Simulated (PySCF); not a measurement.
# Run report: W, atomic calculation

- system: W, configuration 1s2 2s2 2p6 3s2 3p6 3d10 4s2 4p6 4d10 4f14 5s2 5p6 5d3 6s2 7s1, multiplicity 3.
- method: unrestricted revPBE, aug-cc-pwCVDZ-PP with ECP60, scalar-relativistic core potential (PySCF)

### Input
```python
from pyscf import gto, scf, dft, mp, cc
mol = gto.M(atom="W 0 0 0", charge=0, spin=2, symmetry="D2h",
            basis="aug-cc-pwCVDZ-PP",
            ecp="aug-cc-pwCVDZ-PP")
mf = dft.UKS(mol, xc="PBE_R,PBE")
mf.irrep_nelec = {'Ag': (2, 3), 'B1g': (1, 0), 'B2g': (1, 0), 'B3g': (1, 0), 'B1u': (1, 1), 'B2u': (1, 1), 'B3u': (1, 1)}
mf.kernel()
```

The script is an equivalent of what the driver set up; the driver started from orbitals of its own, so the log can be shorter than this script's would be, and it computed the properties (radii, ⟨L²⟩, response) afterwards. It held the occupations shell by shell, which the script's counts by irreducible representation don't always enforce.

Hardware: 1 CPU thread, shared host.

### Output (extracts)
```
damping factor = 0
level_shift factor = 0
DIIS = <class 'pyscf.scf.diis.CDIIS'>
diis_start_cycle = 1
diis_space = 10
diis_damp = 0
SCF conv_tol = 1e-09
SCF conv_tol_grad = None
number electrons alpha = 8  beta = 6
XC functionals = PBE_R,PBE
    Y. Zhang and W. Yang.,  Phys. Rev. Lett. 80, 890 (1998)
    J. P. Perdew, K. Burke, and M. Ernzerhof.,  Phys. Rev. Lett. 77, 3865 (1996)
    J. P. Perdew, K. Burke, and M. Ernzerhof.,  Phys. Rev. Lett. 78, 1396 (1997)
cycle= 1 E= -67.0929423342116  delta_E= -0.00645  |g|= 0.0201  |ddm|= 0.852
cycle= 2 E= -67.0930491755144  delta_E= -0.000107  |g|= 0.0132  |ddm|= 0.15
cycle= 3 E= -67.0931209981504  delta_E= -7.18e-05  |g|= 0.000142  |ddm|= 0.0634
cycle= 4 E= -67.0931210108407  delta_E= -1.27e-08  |g|= 1.56e-05  |ddm|= 0.00138
cycle= 5 E= -67.093121010983  delta_E= -1.42e-10  |g|= 1.71e-06  |ddm|= 7.98e-05
converged SCF energy = -67.093121010983  <S^2> = 3.0021017  2S+1 = 3.6067169
```

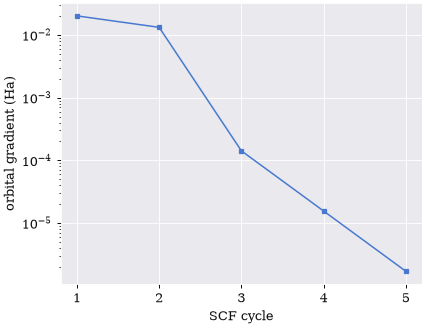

Fig. 1: Convergence: orbital gradient against the SCF cycle. The residual falls at every step. It goes from 0.020 to 1.7×10⁻⁶ in 5 steps.

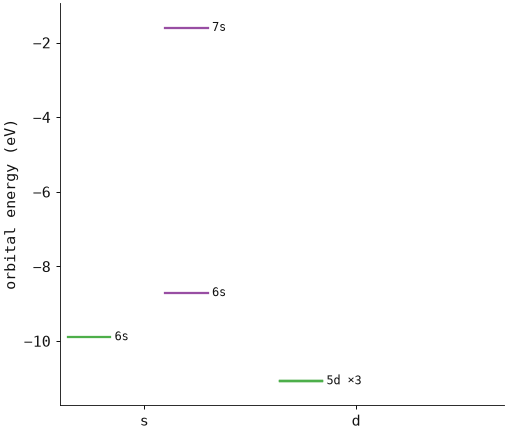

Fig. 2: Orbital energies of the mean field, from the top down to −11.1 eV, by angular momentum, α spin at the left of each column and β at the right; ×n counts the orbitals under one label. Empty levels that the record names by l alone aren't drawn. The highest filled orbital is 7s β at −1.61 eV, the lowest empty one d α at −10.3 eV.

### Results in brief

- outcome: converged
- total energy (valence electrons, under a core potential): −67.093121 hartree
- ⟨S²⟩: 3.002
- ⟨L²⟩: 12.00
- SCF iterations: 5
- CPU time: 0.91 s (integrals apart)

### Notes

The driver held the occupations shell by shell, and empty d levels lie below the filled 6s. The script shown fixes the counts by irreducible representation only, so by itself it can fall to another configuration. This is not the ground configuration of the species. ⟨S²⟩ is 3.00 where a pure state of this multiplicity has 2.00, so the determinant is spin-contaminated.
